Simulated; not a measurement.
# Lead, beta-Sn type under BLYP: ground state and equation of state, part 2 of 2

What does BLYP give for lead in the beta-Sn type structure? We relax it, solve it on a dense k-mesh, then scale the cell to 7 volumes from 88 to 112 % of the relaxed one and try a fit of the equation of state. Spin polarisation is left out. The k-meshes are 11×11×7 for the relaxation; 19×19×14 for the dense run; 13×13×10 for the volumes.

DFT, BLYP, plane waves (420 eV) with PAW, scalar-relativistic.

## Step 4: At 88 % of the relaxed volume

Contents of input.yaml:

```yaml
crystal:
  lattice:
    - [-3.8894595797, 3.4729909734, 1.7112035245]
    - [3.4729909734, -3.8894595797, 1.7112035245]
    - [2.880734373, 2.880734373, -2.4739665398]
  atoms:
    - { symbol: Pb, position: [0.9825026284, 0.0174973716, 0.0] }
    - { symbol: Pb, position: [0.7674973716, 0.2325026284, 0.5] }
hamiltonian:
  xc: blyp
  pseudopotentials:
    kind: paw
    paw:
      Pb: "pseudopotentials/Pb.paw"
basis:
  ecutwfc: 420
  fft_grid_basis: typed
kpoints:
  mp_grid: { grid: [13, 13, 10], shift: [0, 0, 0] }
magnetization:
  spin_polarized: false
scf:
  occupations: { method: fermi_dirac, width: 0.1 }
  lower_state_search: "off"
output:
  stress: true
```

What it wrote (excerpt; [...] marks lines left out):

```text
Warning: RAYON_NUM_THREADS=2 ignored (pool sized by the plan → 2); use --threads N
[...]
Pseudopotentials: kind: paw
Pseudopotential: Pb, paw, valence charge 14, recommended cutoff 420 eV (normal), <dir>
Functional definition: BLYP
[...]
Crystal: 2 atoms, lattice volume = 65.001 Å³
Basis set: ecut = 420 eV, 1255 PW (Γ), exchange–correlation on 80×80×64 points (8 copies of the dense FFT grid, shifted against one another)
Bands: 18, of which v1, the nominal top of the filled ones, is band 14 counted from 1 (13 counted from 0)
Symmetry: 4 space group operations
Space group: C2/c (ITA 15), of the structure as read, at distance tolerance 4.0e-5 Å
k-points: 462 of 1690
[...]
SCF iter   1: F=—  HF=-23869.150201 eV  |F-HF|=—  |Δ(HF+E_count)|=         —  Δρ=5.65e-3  dr2=1.53e-2  ethr=1.77e-3  ⟨swp⟩=6.0  Hψ=40938  notcnv=0
[...]
SCF iter   8: F=-23869.147119 eV  HF=-23869.147119 eV  |F-HF|=4.85e-9  |Δ(HF+E_count)|=   1.08e-8  Δρ=4.21e-6  dr2=1.82e-8  ethr=3.57e-10  ⟨swp⟩=4.3  Hψ=25347  notcnv=0
[...]
SCF converged after 8 iterations
Free energy (F): -23869.147119 eV
[...]
E sigma→0 (E₀):  -23869.129868 eV
Entropy (-TS):   -0.034501 eV (-17.251 meV/atom)
Fermi energy:    10.432286 eV
[...]
--- Stress (GPa, compression-positive) ---
        4.959543      -0.049194      -0.173686
       -0.049194       4.959543      -0.173686
       -0.173686      -0.173686       4.938874
  P = ⅓ Tr σ = 4.9527 GPa (49.527 kbar)
```

Wall time 13 s (2 threads of Arm Neoverse V2, shared host); peak memory 0.67 GiB.

## Step 5: At 92 % of the relaxed volume

input.yaml, as its differences from that of step 4:

```diff
@@ -2,5 +2,5 @@
   lattice:
-    - [-3.8894595797, 3.4729909734, 1.7112035245]
-    - [3.4729909734, -3.8894595797, 1.7112035245]
-    - [2.880734373, 2.880734373, -2.4739665398]
+    - [-3.9475197751, 3.5248343028, 1.7367476416]
+    - [3.5248343028, -3.9475197751, 1.7367476416]
+    - [2.9237367483, 2.9237367483, -2.5108968582]
   atoms:
```

What it wrote (excerpt; [...] marks lines left out):

```text
Warning: RAYON_NUM_THREADS=2 ignored (pool sized by the plan → 2); use --threads N
[...]
[... 3 set-up lines as earlier in the session ...]
[...]
Crystal: 2 atoms, lattice volume = 67.956 Å³
Basis set: ecut = 420 eV, 1329 PW (Γ), exchange–correlation on 80×80×72 points (8 copies of the dense FFT grid, shifted against one another)
Bands: 18, of which v1, the nominal top of the filled ones, is band 14 counted from 1 (13 counted from 0)
[... 1 set-up line as earlier in the session ...]
Space group: C2/c (ITA 15), of the structure as read, at distance tolerance 4.1e-5 Å
k-points: 462 of 1690
[...]
SCF iter   1: F=—  HF=-23869.221607 eV  |F-HF|=—  |Δ(HF+E_count)|=         —  Δρ=5.43e-3  dr2=1.49e-2  ethr=1.77e-3  ⟨swp⟩=6.0  Hψ=40652  notcnv=0
[...]
SCF iter   8: F=-23869.218647 eV  HF=-23869.218647 eV  |F-HF|=3.67e-9  |Δ(HF+E_count)|=   1.37e-8  Δρ=4.08e-6  dr2=1.79e-8  ethr=3.57e-10  ⟨swp⟩=4.4  Hψ=28789  notcnv=0
[...]
SCF converged after 8 iterations
Free energy (F): -23869.218647 eV
[...]
E sigma→0 (E₀):  -23869.200802 eV
Entropy (-TS):   -0.035691 eV (-17.846 meV/atom)
Fermi energy:    9.815105 eV
[...]
--- Stress (GPa, compression-positive) ---
        2.837648      -0.000216      -0.190803
       -0.000216       2.837648      -0.190803
       -0.190803      -0.190803       2.981346
  P = ⅓ Tr σ = 2.8855 GPa (28.855 kbar)
```

Run time: 13 s. Hardware: 2 threads of Arm Neoverse V2, shared host; peak memory 0.69 GiB.

## Step 6: At 96 % of the relaxed volume

input.yaml, as its differences from that of step 5:

```diff
@@ -2,5 +2,5 @@
   lattice:
-    - [-3.9475197751, 3.5248343028, 1.7367476416]
-    - [3.5248343028, -3.9475197751, 1.7367476416]
-    - [2.9237367483, 2.9237367483, -2.5108968582]
+    - [-4.0039205348, 3.5751958827, 1.7615616747]
+    - [3.5751958827, -4.0039205348, 1.7615616747]
+    - [2.9655100599, 2.9655100599, -2.5467716602]
   atoms:
```

What it wrote (excerpt; [...] marks lines left out):

```text
Warning: RAYON_NUM_THREADS=2 ignored (pool sized by the plan → 2); use --threads N
[...]
[... 3 set-up lines as earlier in the session ...]
[...]
Crystal: 2 atoms, lattice volume = 70.910 Å³
Basis set: ecut = 420 eV, 1375 PW (Γ), exchange–correlation on 80×80×72 points (8 copies of the dense FFT grid, shifted against one another)
Bands: 18, of which v1, the nominal top of the filled ones, is band 14 counted from 1 (13 counted from 0)
[... 2 set-up lines as earlier in the session ...]
k-points: 462 of 1690
[...]
SCF iter   1: F=—  HF=-23869.259128 eV  |F-HF|=—  |Δ(HF+E_count)|=         —  Δρ=5.26e-3  dr2=1.46e-2  ethr=1.77e-3  ⟨swp⟩=6.0  Hψ=40430  notcnv=0
[...]
SCF iter   8: F=-23869.256204 eV  HF=-23869.256204 eV  |F-HF|=3.07e-9  |Δ(HF+E_count)|=   1.68e-8  Δρ=4.18e-6  dr2=1.90e-8  ethr=3.57e-10  ⟨swp⟩=4.5  Hψ=29749  notcnv=0
[...]
SCF converged after 8 iterations
Free energy (F): -23869.256204 eV
[...]
E sigma→0 (E₀):  -23869.237705 eV
Entropy (-TS):   -0.036998 eV (-18.499 meV/atom)
Fermi energy:    9.250736 eV
[...]
--- Stress (GPa, compression-positive) ---
        1.159308       0.035780      -0.200856
        0.035780       1.159308      -0.200856
       -0.200856      -0.200856       1.433028
  P = ⅓ Tr σ = 1.2505 GPa (12.505 kbar)
```

It took 14 s on 2 threads of Arm Neoverse V2, shared host; peak memory 0.7 GiB.

## Step 7: At 100 % of the relaxed volume

input.yaml, as its differences from that of step 6:

```diff
@@ -2,5 +2,5 @@
   lattice:
-    - [-4.0039205348, 3.5751958827, 1.7615616747]
-    - [3.5751958827, -4.0039205348, 1.7615616747]
-    - [2.9655100599, 2.9655100599, -2.5467716602]
+    - [-4.0587755778, 3.6241772554, 1.7856956555]
+    - [3.6241772554, -4.0587755778, 1.7856956555]
+    - [3.006138534, 3.006138534, -2.581663279]
   atoms:
```

What it wrote (excerpt; [...] marks lines left out):

```text
Warning: RAYON_NUM_THREADS=2 ignored (pool sized by the plan → 2); use --threads N
[...]
[... 3 set-up lines as earlier in the session ...]
[...]
Crystal: 2 atoms, lattice volume = 73.865 Å³
Basis set: ecut = 420 eV, 1451 PW (Γ), exchange–correlation on 80×80×72 points (8 copies of the dense FFT grid, shifted against one another)
Bands: 18, of which v1, the nominal top of the filled ones, is band 14 counted from 1 (13 counted from 0)
[... 2 set-up lines as earlier in the session ...]
k-points: 462 of 1690
[...]
SCF iter   1: F=—  HF=-23869.269806 eV  |F-HF|=—  |Δ(HF+E_count)|=         —  Δρ=5.12e-3  dr2=1.46e-2  ethr=1.77e-3  ⟨swp⟩=6.0  Hψ=40312  notcnv=0
[...]
SCF iter   8: F=-23869.266855 eV  HF=-23869.266855 eV  |F-HF|=3.63e-9  |Δ(HF+E_count)|=   1.51e-8  Δρ=5.00e-6  dr2=2.35e-8  ethr=3.57e-10  ⟨swp⟩=4.6  Hψ=29563  notcnv=0
[...]
SCF converged after 8 iterations
Free energy (F): -23869.266855 eV
[...]
E sigma→0 (E₀):  -23869.247671 eV
Entropy (-TS):   -0.038367 eV (-19.184 meV/atom)
Fermi energy:    8.732620 eV
[...]
--- Stress (GPa, compression-positive) ---
       -0.170414       0.059504      -0.205751
        0.059504      -0.170414      -0.205751
       -0.205751      -0.205751       0.202770
  P = ⅓ Tr σ = -0.0460 GPa (-0.460 kbar)
```

Run time: 14 s. Hardware: 2 threads of Arm Neoverse V2, shared host; peak memory 0.72 GiB.

## Step 8: At 104 % of the relaxed volume

input.yaml, as its differences from that of step 7:

```diff
@@ -2,5 +2,5 @@
   lattice:
-    - [-4.0587755778, 3.6241772554, 1.7856956555]
-    - [3.6241772554, -4.0587755778, 1.7856956555]
-    - [3.006138534, 3.006138534, -2.581663279]
+    - [-4.1121866446, 3.6718692674, 1.8091943458]
+    - [3.6718692674, -4.1121866446, 1.8091943458]
+    - [3.0456975249, 3.0456975249, -2.6156364286]
   atoms:
```

What it wrote (excerpt; [...] marks lines left out):

```text
Warning: RAYON_NUM_THREADS=2 ignored (pool sized by the plan → 2); use --threads N
[...]
[... 3 set-up lines as earlier in the session ...]
[...]
Crystal: 2 atoms, lattice volume = 76.819 Å³
Basis set: ecut = 420 eV, 1511 PW (Γ), exchange–correlation on 80×80×72 points (8 copies of the dense FFT grid, shifted against one another)
Bands: 18, of which v1, the nominal top of the filled ones, is band 14 counted from 1 (13 counted from 0)
[... 1 set-up line as earlier in the session ...]
Space group: C2/c (ITA 15), of the structure as read, at distance tolerance 4.3e-5 Å
k-points: 462 of 1690
[...]
SCF iter   1: F=—  HF=-23869.259178 eV  |F-HF|=—  |Δ(HF+E_count)|=         —  Δρ=5.00e-3  dr2=1.48e-2  ethr=1.77e-3  ⟨swp⟩=6.0  Hψ=40295  notcnv=0
[...]
SCF iter   8: F=-23869.256150 eV  HF=-23869.256150 eV  |F-HF|=3.94e-9  |Δ(HF+E_count)|=   1.39e-8  Δρ=5.55e-6  dr2=2.77e-8  ethr=3.57e-10  ⟨swp⟩=4.6  Hψ=29931  notcnv=0
[...]
SCF converged after 8 iterations
Free energy (F): -23869.256150 eV
[...]
E sigma→0 (E₀):  -23869.236267 eV
Entropy (-TS):   -0.039766 eV (-19.883 meV/atom)
Fermi energy:    8.255313 eV
[...]
--- Stress (GPa, compression-positive) ---
       -1.224796       0.073574      -0.206749
        0.073574      -1.224796      -0.206749
       -0.206749      -0.206749      -0.778346
  P = ⅓ Tr σ = -1.0760 GPa (-10.760 kbar)
```

It took 16 s on 2 threads of Arm Neoverse V2, shared host; peak memory 0.74 GiB.

## Step 9: At 108 % of the relaxed volume

input.yaml, as its differences from that of step 8:

```diff
@@ -2,5 +2,5 @@
   lattice:
-    - [-4.1121866446, 3.6718692674, 1.8091943458]
-    - [3.6718692674, -4.1121866446, 1.8091943458]
-    - [3.0456975249, 3.0456975249, -2.6156364286]
+    - [-4.1642451666, 3.7183535599, 1.8320979714]
+    - [3.7183535599, -4.1642451666, 1.8320979714]
+    - [3.0842547513, 3.0842547513, -2.6487492657]
   atoms:
```

What it wrote (excerpt; [...] marks lines left out):

```text
Warning: RAYON_NUM_THREADS=2 ignored (pool sized by the plan → 2); use --threads N
[...]
[... 3 set-up lines as earlier in the session ...]
[...]
Crystal: 2 atoms, lattice volume = 79.774 Å³
Basis set: ecut = 420 eV, 1559 PW (Γ), exchange–correlation on 80×80×72 points (8 copies of the dense FFT grid, shifted against one another)
Bands: 18, of which v1, the nominal top of the filled ones, is band 14 counted from 1 (13 counted from 0)
[... 2 set-up lines as earlier in the session ...]
k-points: 462 of 1690
[...]
SCF iter   1: F=—  HF=-23869.231632 eV  |F-HF|=—  |Δ(HF+E_count)|=         —  Δρ=4.91e-3  dr2=1.50e-2  ethr=1.77e-3  ⟨swp⟩=6.0  Hψ=40219  notcnv=0
[...]
SCF iter   8: F=-23869.228475 eV  HF=-23869.228475 eV  |F-HF|=3.80e-9  |Δ(HF+E_count)|=   3.49e-9  Δρ=6.02e-6  dr2=3.23e-8  ethr=3.57e-10  ⟨swp⟩=4.6  Hψ=30116  notcnv=0
[...]
SCF converged after 8 iterations
Free energy (F): -23869.228475 eV
[...]
E sigma→0 (E₀):  -23869.207881 eV
Entropy (-TS):   -0.041189 eV (-20.595 meV/atom)
Fermi energy:    7.814199 eV
[...]
--- Stress (GPa, compression-positive) ---
       -2.060578       0.081170      -0.204771
        0.081170      -2.060578      -0.204771
       -0.204771      -0.204771      -1.562313
  P = ⅓ Tr σ = -1.8945 GPa (-18.945 kbar)
```

It took 14 s on 2 threads of Arm Neoverse V2, shared host; peak memory 0.74 GiB.

## Step 10: At 112 % of the relaxed volume

input.yaml, as its differences from that of step 9:

```diff
@@ -2,5 +2,5 @@
   lattice:
-    - [-4.1642451666, 3.7183535599, 1.8320979714]
-    - [3.7183535599, -4.1642451666, 1.8320979714]
-    - [3.0842547513, 3.0842547513, -2.6487492657]
+    - [-4.2150336497, 3.7637038045, 1.8544428318]
+    - [3.7637038045, -4.2150336497, 1.8544428318]
+    - [3.1218713215, 3.1218713215, -2.6810542698]
   atoms:
```

What it wrote (excerpt; [...] marks lines left out):

```text
Warning: RAYON_NUM_THREADS=2 ignored (pool sized by the plan → 2); use --threads N
[...]
[... 3 set-up lines as earlier in the session ...]
[...]
Crystal: 2 atoms, lattice volume = 82.729 Å³
Basis set: ecut = 420 eV, 1615 PW (Γ), exchange–correlation on 80×80×72 points (8 copies of the dense FFT grid, shifted against one another)
Bands: 18, of which v1, the nominal top of the filled ones, is band 14 counted from 1 (13 counted from 0)
[... 1 set-up line as earlier in the session ...]
Space group: C2/c (ITA 15), of the structure as read, at distance tolerance 4.4e-5 Å
k-points: 462 of 1690
[...]
SCF iter   1: F=—  HF=-23869.190671 eV  |F-HF|=—  |Δ(HF+E_count)|=         —  Δρ=4.82e-3  dr2=1.53e-2  ethr=1.77e-3  ⟨swp⟩=6.0  Hψ=40323  notcnv=0
[...]
SCF iter   8: F=-23869.187321 eV  HF=-23869.187321 eV  |F-HF|=4.07e-9  |Δ(HF+E_count)|=   1.88e-9  Δρ=6.46e-6  dr2=3.70e-8  ethr=3.57e-10  ⟨swp⟩=4.6  Hψ=30163  notcnv=0
[...]
SCF converged after 8 iterations
Free energy (F): -23869.187321 eV
[...]
E sigma→0 (E₀):  -23869.165997 eV
Entropy (-TS):   -0.042649 eV (-21.324 meV/atom)
Fermi energy:    7.405275 eV
[...]
--- Stress (GPa, compression-positive) ---
       -2.721822       0.084815      -0.200621
        0.084815      -2.721822      -0.200621
       -0.200621      -0.200621      -2.188486
  P = ⅓ Tr σ = -2.5440 GPa (-25.440 kbar)
```

Wall time 16 s (2 threads of Arm Neoverse V2, shared host); peak memory 0.76 GiB.

## Step 11: Energy and pressure against volume

The cell was scaled evenly, with its shape and the fractional positions fixed.

| V (Å³/atom) | E − E₀ (meV/atom) | P from the stress (GPa) | P from the fit (GPa) |
| --- | --- | --- | --- |
| 32.500 | 58.9 | 4.95 | 4.92 |
| 33.978 | 23.5 | 2.89 | 2.85 |
| 35.455 | 5.0 | 1.25 | 1.21 |
| 36.932 | 0.0 | -0.05 | -0.08 |
| 38.410 | 5.7 | -1.08 | -1.11 |
| 39.887 | 19.9 | -1.89 | -1.93 |
| 41.364 | 40.9 | -2.54 | -2.58 |

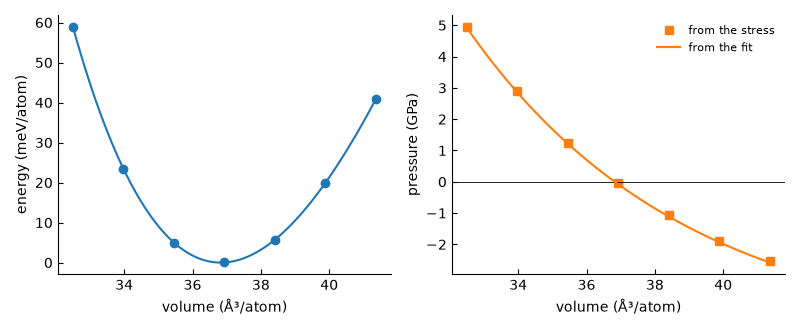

Energy and pressure against volume; the lines are the Birch-Murnaghan fit.

A third-order Birch-Murnaghan fit gives V₀ = 36.826 Å³/atom, B₀ = 29 GPa and B₀′ = 4.7; it misses no point by more than 0.01 meV/atom.

## Step 12: What came out

What follows sums up all 2 parts.

| quantity | value |
| --- | --- |
| space group (spins left aside) | C2/c (No. 15) |
| conventional cell | a = 3.624 Å, b = 10.865 Å, c = 3.769 Å, β = 95.46° |
| volume | 36.932 Å³/atom |
| shortest distance | 3.412 Å |
| gap on the mesh | none (levels filled in part) |
| relative to fcc | +24 meV/atom |
| V₀, B₀, B₀′ | 36.826 Å³/atom, 29 GPa, 4.7 |

**Reading.** From the guessed start the volume grew by 16.0 % in 27 steps. What began as beta-Sn type has relaxed into C2/c. What follows belongs to that structure, not to the type named at the start. The mesh has less symmetry than the lattice, which may have let the distortion in. Against the reference form of lead (fcc, computed apart with the same settings) it stands 24 meV/atom higher. Levels at the Fermi energy are filled in part, as in a metal. The fitted modulus is 29 GPa; letting shape and positions relax at each volume could only lower it.
